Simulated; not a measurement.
# Single-point calculation of Si

- system: Si (slab, 4 atoms in the cell)
- method: DFT PBE+D3(BJ), scalar-relativistic, plane waves, PAW, PAW set soft_1, no spin polarisation

Figures and captions count atoms from 1; the log counts them from 0 in places.

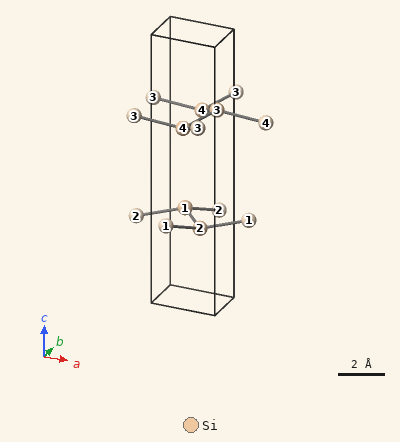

The structure (ball-and-stick view of the cell of the calculation, with the vacuum cut short, seen slightly off an axis; neighbours outside the cell are drawn fainter; atoms are numbered from 1 in the order of the input).

**Input file**
```yaml
crystal:
  lattice:
    - [3.8475254764, 0.0, 0.0]
    - [-1.9237627382, 3.3320548043, 0.0]
    - [0.0, 0.0, 18.441595825]
  atoms:
    - { symbol: Si, position: [0.3333333333, 0.6666666667, 0.2695427207] }
    - { symbol: Si, position: [0.6666666667, 0.3333333333, 0.2440135899] }
    - { symbol: Si, position: [0.8333333333, 0.6666666667, 0.5255291308] }
    - { symbol: Si, position: [0.5, 1.0, 0.5] }
basis:
  ecutwfc: 420
kpoints:
  mp_grid: { grid: [9, 9, 1] }
hamiltonian:
  xc: pbe
  pseudopotentials: { kind: paw, paw: { folder: soft_1 } }
  dispersion: d3bj
scf:
  occupations: { method: gaussian, width: 0.1 }
output:
  forces: true
  eigenvalues: true
  write_density: true
  write_potential: true
  elf: true
  volumetric_format: npy
efield:
  axis: 3
  dipole_correction: true
  ramp_width: 0.04
```

Run on 1 thread of Arm Neoverse V2, 24 GiB of memory available, shared host.

Launched with:
```bash
dft run input.yaml --threads 1 --pin off --max-ram 3072MiB --backend cpu --events-out ev --progress --plain --runs-dir out
```

**The program's output**
```
Engine: dft, aarch64-unknown-linux-gnu
Pseudopotentials: kind: paw
Pseudopotential: Si, paw, valence charge 4, recommended cutoff 420 eV (normal), [file]
Functional definition: PBE
  parameter kappa = 0.804
  parameter beta = 0.06672455060314922
  exchange = pbe_x(kappa = kappa, mu = beta*pi^2/3)
  correlation = pbe_c(beta = beta)
Crystal: 4 atoms, lattice volume = 236.424 Å³
Basis set: ecut = 420 eV, 4633 PW (Γ), exchange–correlation on 54×54×250 points (8 copies of the dense FFT grid, shifted against one another)
Bands: 12, of which v1, the nominal top of the filled ones, is band 8 counted from 1 (7 counted from 0)
Symmetry: 2 space group operations
Space group: Cm (ITA 8), of the structure as read, at distance tolerance 6.2e-5 Å
k-points: 25 of 81 (time reversal used)
Non-local potential: Si, projectors of the file, l = 0: 2, l = 1: 2, l = 2: 1
PAW form: soft (Blöchl's): semilocal exchange-correlation on the pseudo side does not see the compensation charge
PAW one-centre angular grid: Si, 110 points (default); XC on 64 Gauss nodes
Initial density: superposition of atomic densities (neutral atoms: chi_scale 0, normalization atom)
Initial wavefunctions: pseudopotential atomic-orbital guess
Functional: x = pbe(κ = 0.804, μ = 0.2195149727645171), c = pbe(β = 0.06672455060314922)
SCF iter   1: F=—  HF=-2542.236150 eV  |F-HF|=—  |Δ(HF+E_count)|=         —  Δρ=2.69e-2  dr2=1.89e0  ethr=3.10e-3  p=-0.000 e·Å  D=-1.51e-8 V/Å  ΔV_dip=0.00 eV  dr2_dipole=4.66e-5  V_vac-E_F(+/−)=5.86/5.86 eV  ⟨swp⟩=9.3  Hψ=2819  notcnv=0
efield: sawtooth ramp at fractional position 0.8648 (placed from the atoms, in the widest stretch of the axis that holds none; the zero of the levels goes with the place), width 0.0400; the density the first Hamiltonian is built on has a dipole p = -0.000 e·Å; the dipole correction subtracts the counter field D = -1.51e-8 V/Å, which shifts the + side's vacuum level by +0.00 eV against the − side's; the planar-averaged density in the ramp window peaks in size at 6.5e-8 e/Å³
preconditioner: auto → none  [insulator: Δε(μ)=0.232 eV  Ē_g=7.285 eV  σ=0.100 eV  W_gap=0.90  n_scr=10 (ndim 8)  ℏωp=9.7 eV  f_vac=0.453  D(μ)=0.15/eV (n_scr^D=0)  ε∞_Penn≈2.8]
SCF iter   2: F=—  HF=-2541.684970 eV  |F-HF|=—  |Δ(HF+E_count)|=   5.51e-1  Δρ=1.10e-2  dr2=2.35e-1  ethr=3.10e-3  p=-0.006 e·Å  D=-4.22e-3 V/Å  ΔV_dip=0.08 eV  dr2_dipole=9.60e-4  V_vac-E_F(+/−)=4.86/4.78 eV  ⟨swp⟩=3.2  Hψ=862  notcnv=0
SCF iter   3: F=—  HF=-2541.680102 eV  |F-HF|=—  |Δ(HF+E_count)|=   4.87e-3  Δρ=3.72e-3  dr2=2.56e-1  ethr=1.47e-3  p=0.040 e·Å  D=3.05e-2 V/Å  ΔV_dip=-0.56 eV  dr2_dipole=6.17e-2  V_vac-E_F(+/−)=4.53/5.09 eV  ⟨swp⟩=3.9  Hψ=837  notcnv=0
SCF iter   4: F=—  HF=-2541.651662 eV  |F-HF|=—  |Δ(HF+E_count)|=   2.84e-2  Δρ=2.26e-3  dr2=8.44e-2  ethr=1.47e-3  p=-0.039 e·Å  D=-3.01e-2 V/Å  ΔV_dip=0.56 eV  dr2_dipole=5.09e-2  V_vac-E_F(+/−)=4.81/4.25 eV  ⟨swp⟩=3.5  Hψ=836  notcnv=0
SCF iter   5: F=—  HF=-2541.641884 eV  |F-HF|=—  |Δ(HF+E_count)|=   9.78e-3  Δρ=1.53e-3  dr2=3.38e-2  ethr=5.28e-4  p=0.009 e·Å  D=7.26e-3 V/Å  ΔV_dip=-0.13 eV  dr2_dipole=5.56e-3  V_vac-E_F(+/−)=4.45/4.58 eV  ⟨swp⟩=2.8  Hψ=635  notcnv=0
SCF iter   6: F=—  HF=-2541.637080 eV  |F-HF|=—  |Δ(HF+E_count)|=   4.80e-3  Δρ=5.21e-4  dr2=3.14e-3  ethr=2.11e-4  p=0.001 e·Å  D=8.91e-4 V/Å  ΔV_dip=-0.02 eV  dr2_dipole=2.11e-4  V_vac-E_F(+/−)=4.57/4.59 eV  ⟨swp⟩=1.1  Hψ=442  notcnv=0
SCF iter   7: F=—  HF=-2541.636665 eV  |F-HF|=—  |Δ(HF+E_count)|=   4.15e-4  Δρ=1.24e-4  dr2=8.48e-5  ethr=1.96e-5  p=-0.001 e·Å  D=-6.04e-4 V/Å  ΔV_dip=0.01 eV  dr2_dipole=3.26e-6  V_vac-E_F(+/−)=4.61/4.60 eV  ⟨swp⟩=2.4  Hψ=402  notcnv=0
SCF iter   8: F=—  HF=-2541.636678 eV  |F-HF|=—  |Δ(HF+E_count)|=   1.31e-5  Δρ=3.87e-5  dr2=2.02e-5  ethr=5.30e-7  p=-0.001 e·Å  D=-5.82e-4 V/Å  ΔV_dip=0.01 eV  dr2_dipole=8.71e-6  V_vac-E_F(+/−)=4.61/4.60 eV  ⟨swp⟩=2.6  Hψ=506  notcnv=0
SCF iter   9: F=—  HF=-2541.636677 eV  |F-HF|=—  |Δ(HF+E_count)|=   4.70e-7  Δρ=9.34e-6  dr2=2.85e-7  ethr=1.26e-7  p=-0.001 e·Å  D=-8.94e-4 V/Å  ΔV_dip=0.02 eV  dr2_dipole=2.09e-9  V_vac-E_F(+/−)=4.61/4.60 eV  ⟨swp⟩=2.0  Hψ=347  notcnv=0
SCF iter  10: F=-2541.636677 eV  HF=-2541.636677 eV  |F-HF|=2.53e-8  |Δ(HF+E_count)|=   1.20e-7  Δρ=3.48e-6  dr2=5.69e-8  ethr=6.25e-10  p=-0.001 e·Å  D=-9.02e-4 V/Å  ΔV_dip=0.02 eV  dr2_dipole=7.93e-10  V_vac-E_F(+/−)=4.61/4.60 eV  ⟨swp⟩=15.0  Hψ=3054  notcnv=0
SCF 1 converged in 10 iterations: F = -2541.636677 eV  dr2 = 5.69e-8
  greatest PAW one-centre occupation: 0.643 electrons in one spin orbital (limit 2), on the Si atom at site 1 (counted from 0), in its partial waves of l = 0
```

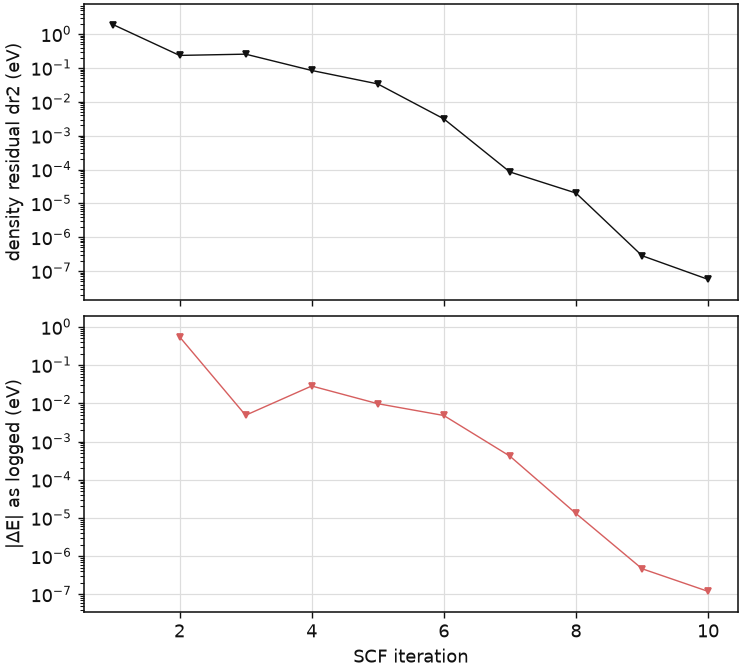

Convergence of the self-consistent field: density residual dr2 and size of the energy change against the SCF iteration. The residual falls almost steadily, with no more than small rises.

```
WARN: The output density's exchange-correlation potential varies sharply where the density is thin. Do not read a vacuum level from v_tot or v_xc, or from such a field of the output density. On a cell that repeats whose density bears no net charge and no dipole along the vacuum's axis use v_es (v_loc + v_h of the components); under efield.dipole_correction with no amplitude use v_es + v_field, which holds any external_charges[].barrier, or the levels of the report's work_function block, which leave it out; under a non-zero efield.amplitude the vacuum is tilted and has no level; on a cell that repeats and bears such a dipole with no correction it is tilted too, and efield.dipole_correction with no amplitude gives each side of its ramp a level where efield: is served; in a cell that repeats whose density bears a net charge (total_charge, or a fill off its count) it is curved and has none; of a slab under crystal.periodic whose density bears no net charge use v_es, which has a level on each side, short of where the two are joined; of another it falls or rises all the way out and has none; of a slab beside external_charges read slab_vacuum_level instead, which it has where they leave it neutral. The grid or the basis barely resolves most such structure, and the values can differ between equally converged runs; as a rule a tighter scf.convergence.dr2_threshold does not remove it. Where the density itself ripples (under the LDA too) a higher basis.ecutwfc lessens it. The files hold the spikes' plane waves up to the density's cutoff. Files: v_tot_of_output_density and the like, and their columns of v_z.tsv (output.write_potential); v_xc_of_output_density and the like, and their columns of v_comp_z.tsv (output.write_potential_components). Measured: with its Gaussian average of σ = 0.25 Å subtracted twice, the exchange-correlation potential is over 0.1 eV at 85 of the grid points where the equally averaged density (valence and model cores) is under 1e-3 e/Å³, and 0.410 eV at the most among them, at an averaged density of 2.9e-8 e/Å³. The input density's (outcome.potential() and, of a run that writes arrays, v_tot and v_xc) is over 0.1 eV, so measured, at 38 points of its own thin density, 0.202 eV at the most. See output.write_potential in the manual, Limitations
SCF converged after 10 iterations
Free energy (F): -2541.636677 eV
Harris-Foulkes:  -2541.636677 eV  (|F-HF|=2.53e-8)
Internal energy: -2541.636137 eV  (E = F + TS)
E sigma→0 (E₀):  -2541.636407 eV
Entropy (-TS):   -0.000541 eV (-0.135 meV/atom)
Fermi energy:    -0.862494 eV
Dipole field:    D = -0.000867 V/Å  (p = -0.001133 e·Å, saw-weighted, corrected)
Work function:   Φ+ = 4.6122 eV   Φ− = 4.5962 eV
Levels:          The Fermi level and band energies are counted from a zero that moves with the ramp; work functions are not
--- Per-component energies (eV) ---
  E_band       = -92.721787
  E_kinetic    = 156.976807
  E_local      = -1865.190299  (includes V_loc(G=0)·N_el)
  E_nonlocal   = 91.928321
  E_hartree    = 857.654090
  E_xc         = -222.208120
  E_vxc        = -185.862807  (∫ρ·V_xc dr)
  E_paw        = -2045.803971  (= ΣΔE_a)
  E_vpaw       = -5.879504  (= ΣTr[D̂ρ^β])
  E_aug_tail   = 0.000156  (compensation charges beyond the density's cutoff)
  E_efield     = 0.000000  (sawtooth field / dipole correction)
  E_vefield    = 0.000001  (∫n·V_field dr)
  E_ewald      = 485.935811
  E_disp       = -0.928933  (pairwise vdW)
  E_smearing   = -0.000541  (= −TS)
  E_closure    = -0.000000  (closes the sum)
  Σ components = -2541.636677   (vs F -2541.636677, Δ=0.00e0)
--- Forces (eV/Å), atoms counted from 1 ---
  atom   1  Si     0.00000000     0.00088358     0.12374287
  atom   2  Si     0.00000000    -0.00340184     0.03721617
  atom   3  Si     0.00000000     0.00407715    -0.03038562
  atom   4  Si     0.00000000    -0.00156014    -0.13065291
  max |Σ_I F_I| component: 7.95e-5 eV/Å
--- Band table (eV; the first three rows and the last of 25) ---
  k-point 0: bands = ["-12.0043", "-11.9448", "-4.3695", "-3.7546", "-2.0645", "-2.0626", "-2.0494", "-2.0471", "1.1703", "1.1912", "1.3271", "2.1621"]
  k-point 1: bands = ["-11.8587", "-11.7996", "-4.2626", "-3.6975", "-3.0291", "-2.9847", "-2.3149", "-2.2909", "1.4173", "1.5398", "1.5816", "2.4972"]
  k-point 2: bands = ["-11.4278", "-11.3698", "-4.9102", "-4.8607", "-3.6838", "-3.1197", "-2.8019", "-2.7716", "0.9837", "1.0664", "1.5795", "2.3278"]
  k-point 24: bands = ["-10.3315", "-10.2757", "-6.8923", "-6.8605", "-4.4406", "-4.4140", "-2.6583", "-2.1029", "0.5553", "0.8864", "3.1162", "3.1829"]
```

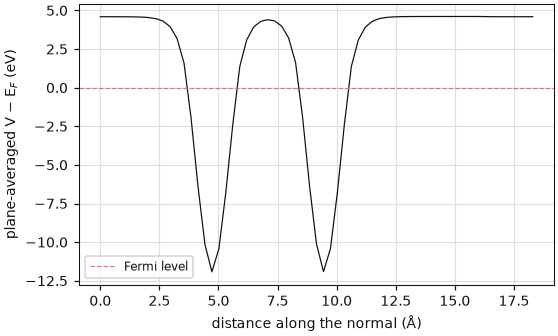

Plane average of the electrostatic potential energy of an electron across the cell, from the Fermi level. The vacuum level lies 4.61 eV above the Fermi level.

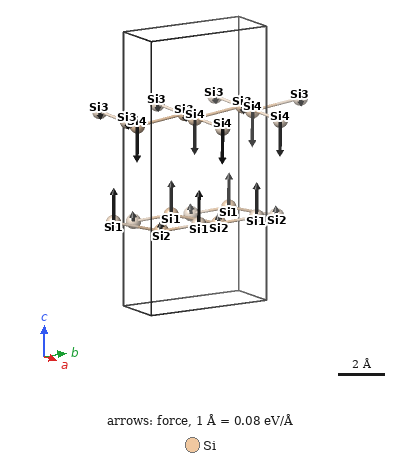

Forces on the atoms as black arrows (ball-and-stick view of the 1 × 2 repeat of the cell, with the vacuum cut short, seen slightly off an axis; neighbours outside the cell are drawn fainter; atoms are numbered from 1 in the order of the input). The largest act on Si4 (0.13 eV/Å); Si1 (0.12 eV/Å). The geometry is not a stationary point of this energy.

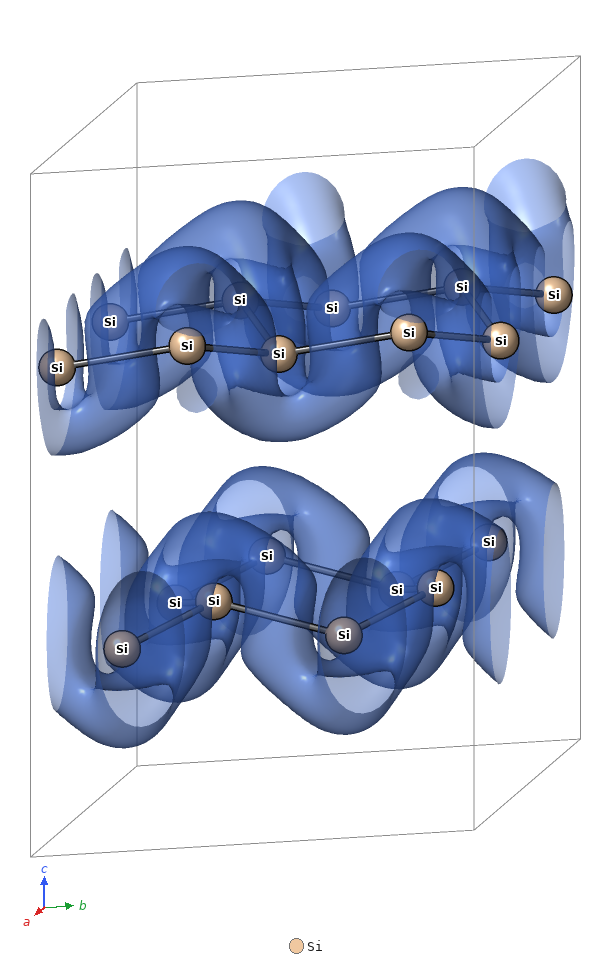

Isosurface of the electron localisation function at 0.7 (blue), seen slightly off an axis. Only the valence region is drawn (cores and ρ < 0.01 e/Å³ removed). Sticks mark near contacts. The ELF exceeds this value in sheets that run through the cell in two directions, counted in one cell of 4 atoms. Counts are for one cell; the picture repeats the cell along the surface.  Values along the shortest contacts: Si–Si (2.27 Å): the ELF peaks at about 0.95 between the atoms, which marks a covalent bond. Core electrons are frozen (PAW), so the fields are smoothed inside the atomic spheres.

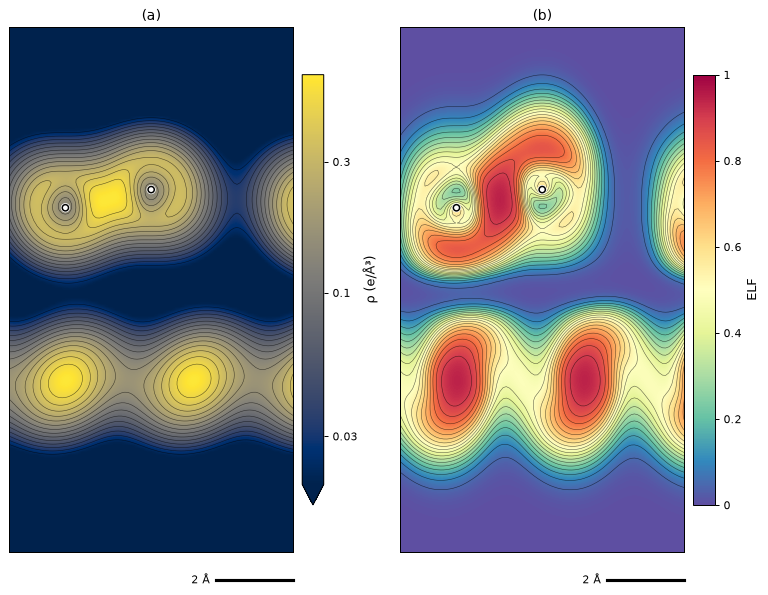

(a) valence electron density; (b) ELF on the (110) plane of the calculation cell, a cut from vacuum to vacuum. Circles mark the nuclei in the plane (Si). Atoms in the plane: Si. The density dies away to nearly zero in the vacuum.

**Key numbers**

```tsv
quantity	value
outcome	converged
electrons treated	16
free energy	−2541.6367 eV
work function, top face	4.61 eV
work function, bottom face	4.60 eV
Fermi energy	−0.862 eV
gap on the k-point mesh	0.26 eV
work function (upper face)	4.61 eV
largest force (length of the vector)	0.131 eV/Å
wall time	9.4 s
peak memory	0.38 GiB
```

The program warns: the exchange-correlation potential is rough where the density is thin.
